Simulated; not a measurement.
This input was run:

```
crystal:
  lattice:
    - [4.096193517, 0.0, 0.0]
    - [0.0, 4.096193517, 0.0]
    - [0.0, 0.0, 8.3682020691]
  atoms:
    - { symbol: Cm, position: [0.5, 0.0, 0.2742136391], spin: 6.0 }
    - { symbol: Cm, position: [0.0, 0.5, 0.7257863608], spin: -6.0 }
    - { symbol: Se, position: [0.5, 0.0, 0.6317568009] }
    - { symbol: Se, position: [0.0, 0.5, 0.3682431966] }
    - { symbol: Se, position: [0.0, 0.0, 1.3e-09] }
    - { symbol: Se, position: [0.5, 0.5, 1.3e-09] }
basis:
  ecutwfc: 420
  ecutrho_ratio: 4
kpoints:
  mp_grid: { grid: [4, 4, 2] }
hamiltonian:
  xc: pbe
scf:
  occupations: { method: gaussian, width: 0.05 }
output:
  forces: true
  stress: true
  eigenvalues: true
  populations: true
  hubbard: { sites: [{ species: Cm, l: f }] }
  write_density: true
  write_potential: true
  elf: true
  volumetric_format: npy
magnetization:
  spin_polarized: true
```

Run as:
```bash
dft run input.yaml --threads 8 --pin off --max-ram 12288MiB --backend cpu --events-out ev --progress --plain --runs-dir out
```

How will the Cm f shell be filled?

Counting eigenvalues over 0.6 as filled, Cm (atom A) has 7 filled f states (f⁷), 7 up and 0 down; the eigenvalues sum to 7.2; Cm (atom B) has 7 filled f states (f⁷), 0 up and 7 down; the eigenvalues sum to 7.2. The small eigenvalues come from mixing with neighbours' orbitals.

The run may have settled in a state above the lowest, so this need not be the ground state. Spin-orbit coupling is left out, which matters for Cm.

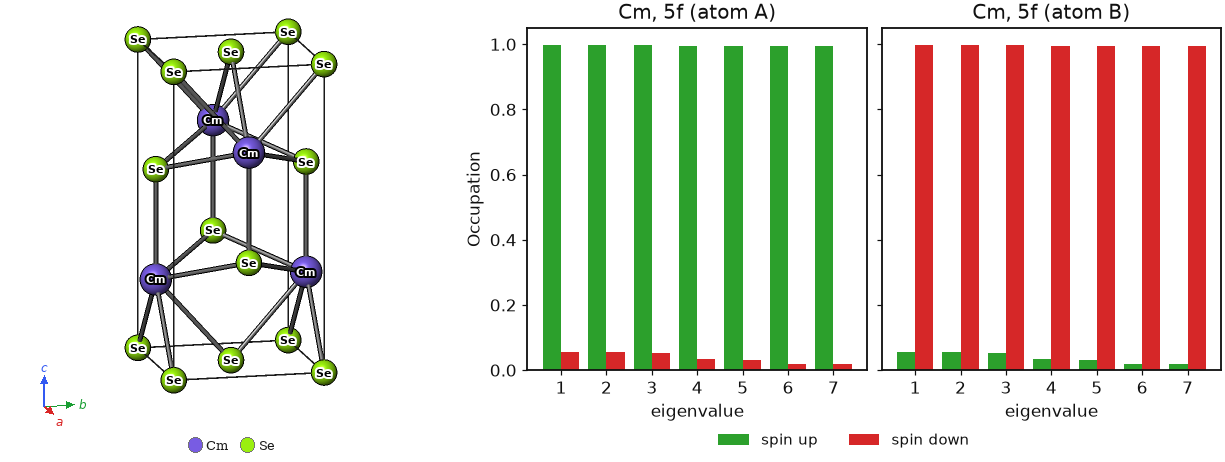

Eigenvalues of the local occupation matrix of the f shell, one panel for each unlike atom (Löwdin-orthogonalised atomic projectors). The structure is drawn too.

Time and hardware: the PBE single point behind this (6 atoms in its input) took 6.5 s of wall time on 8 threads of Arm Neoverse V1, with a peak memory of 0.79 GiB. The host was shared with other jobs. The program was a development build.
